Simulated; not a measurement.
# The potential across Li/Rh(111)

A slab of Li/Rh(111) between vacuum on both sides (PBE, 6 × 6 k-points in the plane). The curve is the electrostatic potential energy of an electron, averaged over planes parallel to the surface; zero is the Fermi level.

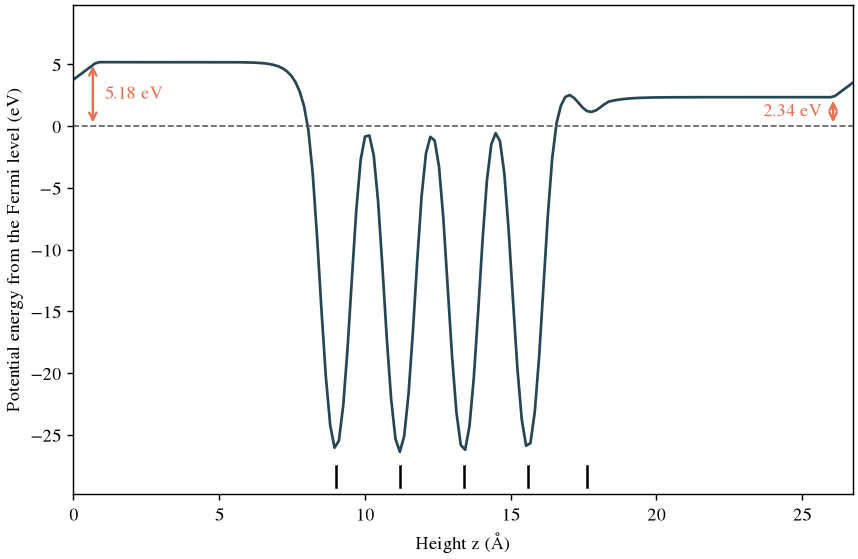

Away from the slab the potential is flat, and its height above the Fermi level is the work function: 2.34 eV on the upper face and 5.18 eV on the lower one. The difference of 2.84 eV is the step that the slab's dipole makes between its two sides. The kink at the cell's edge is the counter-step of the dipole correction. The ticks at the foot mark the five atomic layers, the adsorbate among them, 8.6 Å from the first to the last. There is one Li atom to 25.0 Å² of surface. Li sits on the upper face alone, in fcc hollows; whether it would rather sit elsewhere isn't told here. The lower face is bare. Near the atoms the curve depends on how their cores are smoothed; only its flat parts count here. With so few layers the work function can still change by about a tenth of an eV as the slab grows.

Values given without a source come from calculations.

Cost of the run (relaxation of atoms and DOS, PBE, LiRh16, 17 atoms, k-mesh 6×6×1, cutoff 420 eV): 3.4 min of wall time on 4 threads of AMD EPYC (Zen 3), shared host.
